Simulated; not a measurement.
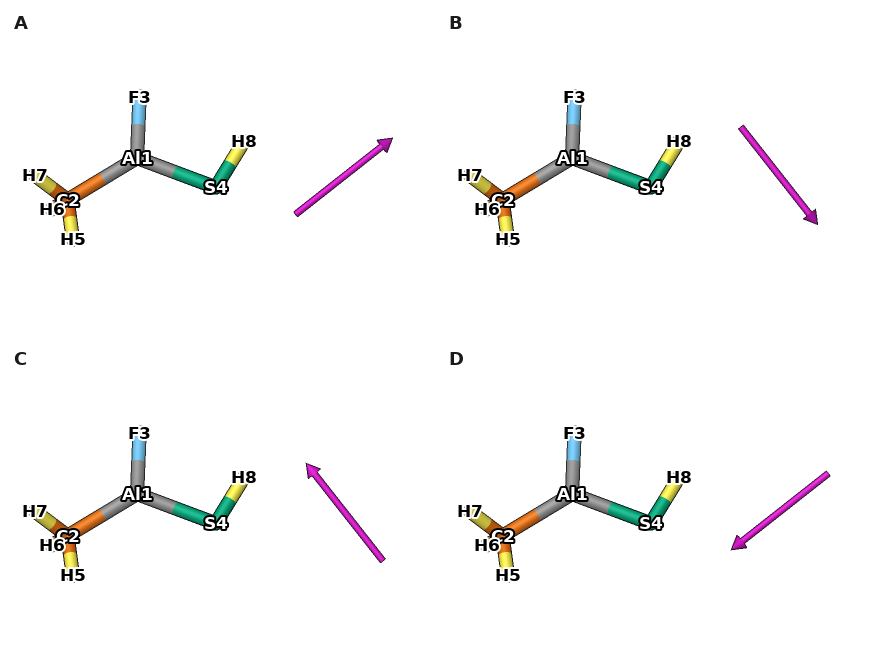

The same molecule four times, each with an arrow. Computed geometry: PBE0-D4/def2-TZVP optimisation. Level of theory: RKS PBE0-D4/def2-TZVP.

**Which arrow points along the dipole moment, from the negative to the positive end?**

D. The dipole moment is 1.14 D; it points from the side of H8 to the side of H5 (the outermost atoms at the two ends).

Time and hardware: the PBE0-D4/def2-TZVP relaxation behind this (8 atoms in its input) took 52 s of wall time on 4 threads (processor not recorded). The program was a development build.
